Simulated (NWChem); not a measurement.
**SiCl$_{2}$: energy and gradient calculation**

- system: SiCl$_{2}$
- method: HF/3-21G, RHF (NWChem 7.3.0)

The geometry comes from this level: GFN2-xTB.

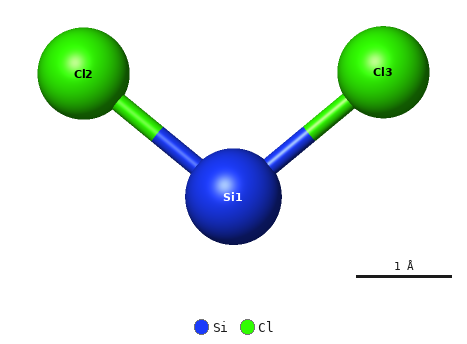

The structure (ball-and-stick view, seen on its broad side; atoms are numbered from 1 in the order of the input). Bond lengths as drawn: Cl–Si 2.05 Å.

The input
```python
from ase import Atoms
from ase.calculators.nwchem import NWChem

system = Atoms(['Si', 'Cl', 'Cl'], positions=[
    [0.005140, -0.006950, -0.869340],
    [1.581630, -0.018940, 0.444080],
    [-1.586770, 0.025890, 0.425270],
])

calc = NWChem(
    label='cl2si',
    theory='scf',
    memory='2200 mb',
    basis='3-21G',
    basispar='spherical bse',
    scf={'nopen': '0', 'rhf': None, 'thresh': '1e-08', 'maxiter': '80'},
)
system.calc = calc

forces = system.get_forces()
print("Total energy (eV):", round(system.get_potential_energy(), 6))
print("forces (eV/A):")
for s, f in zip(system.symbols, forces):
    print(f"{s:2s} {f[0]:10.5f} {f[1]:10.5f} {f[2]:10.5f}")
print("dipole (e A):", system.get_dipole_moment().round(4))
```

File cl2si.nwi
```
title "cl2si"

permanent_dir cl2si

scratch_dir cl2si

start cl2si

geometry units angstrom nocenter noautosym noautoz
  Si 5.1399999999999996e-03 -6.9499999999999996e-03 -8.6934000000000000e-01
  Cl 1.5816300000000001e+00 -1.8939999999999999e-02 4.4407999999999997e-01
  Cl -1.5867700000000000e+00 2.5890000000000000e-02 4.2526999999999998e-01
end

memory 2200 mb

basis spherical bse noprint
   * library 3-21G
end

scf
  nopen 0
  rhf
  thresh 1e-08
  maxiter 80
end

task scf gradient
```

Command:
```bash
export ASE_NWCHEM_COMMAND="nwchem PREFIX.nwi > PREFIX.nwo"
python run.py
```

Output
```
Total energy (eV): -32709.237615
forces (eV/A):
Si    0.01774   -0.02818   -3.52755
Cl    2.37544   -0.01964    1.77920
Cl   -2.39323    0.04782    1.74835
dipole (e A): [ 0.003  -0.0038 -0.4787]
```

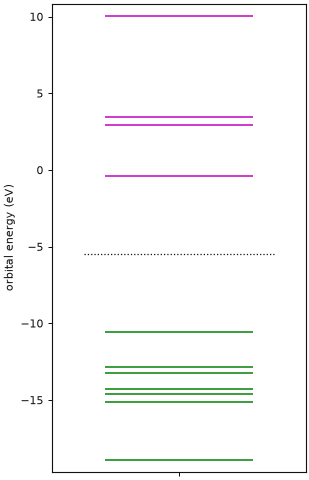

Orbital energies near the frontier; the dotted line parts filled from empty levels, and levels within 0.02 eV of each other stand side by side. Highest filled −10.60 eV, lowest empty −0.41 eV, 10.19 eV apart.

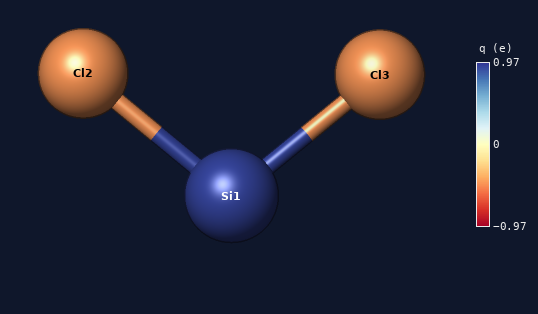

Mulliken charges, as the colour of each atom (ball-and-stick view, seen on its broad side; atoms are numbered from 1 in the order of the input). By element: Si +0.92 and Cl −0.46 e.

Summary

| quantity | value |
| --- | --- |
| outcome | converged |
| total energy | −1202.042321 hartree |
| basis functions | 39 |
| largest force | 3.528 eV/Å |
| HOMO | −10.60 eV |
| LUMO | −0.41 eV |
| dipole moment | 2.30 D |
| hardware | 1 thread of Intel Xeon (Granite Rapids), 16 GiB of memory available, shared host |
| wall time | 1.8 s |
| peak memory | 0.098 GiB |
